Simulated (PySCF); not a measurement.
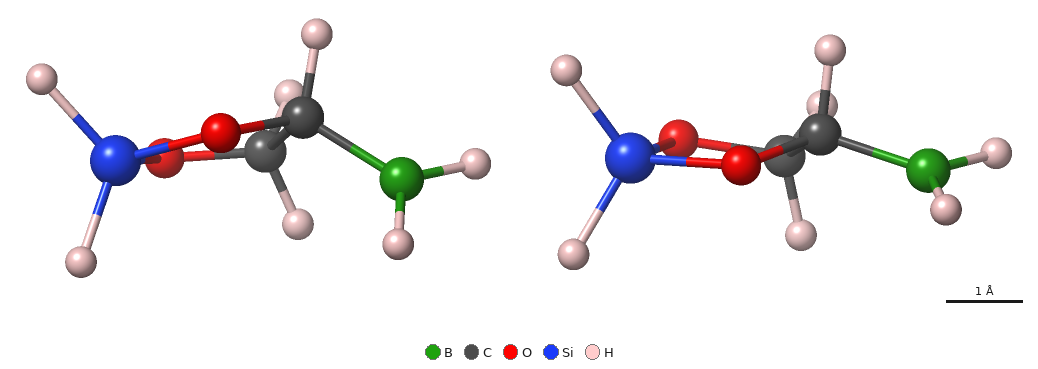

Two geometries of C$_{2}$H$_{7}$BO$_{2}$Si, drawn at one scale. One is the start of a relaxation, the other its converged end. A ball-and-stick model, seen from a free direction.

Theory: PBE0-D3(BJ)/def2-SVP geometry optimisation, gas phase in PySCF 2.14.0, density-fitted response routines. 

Q: Which of the two is the end point?

A: The right one is the relaxed one. The start comes from GFN2-xTB. Its atoms were then displaced at random by about 0.01 Å. The atom that moves furthest after the best rigid fit is an H atom (0.66 Å). Largest moves by element: H 0.66 Å, O 0.43 Å, C 0.22 Å, B 0.15 Å, Si 0.09 Å. Some distances before and after: C–O 1.336 → 1.413 Å, O–Si 1.625 → 1.676 Å, B–H 1.159 → 1.205 Å, C–C 1.578 → 1.542 Å. Among the angles between lasting bonds that change: B–C–H 112.5° → 100.4°, B–C–C 108.9° → 117.1°, H–Si–H 117.1° → 110.5°. Among other motions, torsion angles change about B–C by about 25°. The energy falls by 7.16 kcal/mol in 13 geometry steps.

Time and hardware: the PBE0-D3(BJ)/def2-SVP geometry optimisation behind this (13 atoms in its input) took 75 s on one thread of Arm Neoverse V1, with a peak memory of 0.49 GiB. The host was shared with other jobs.
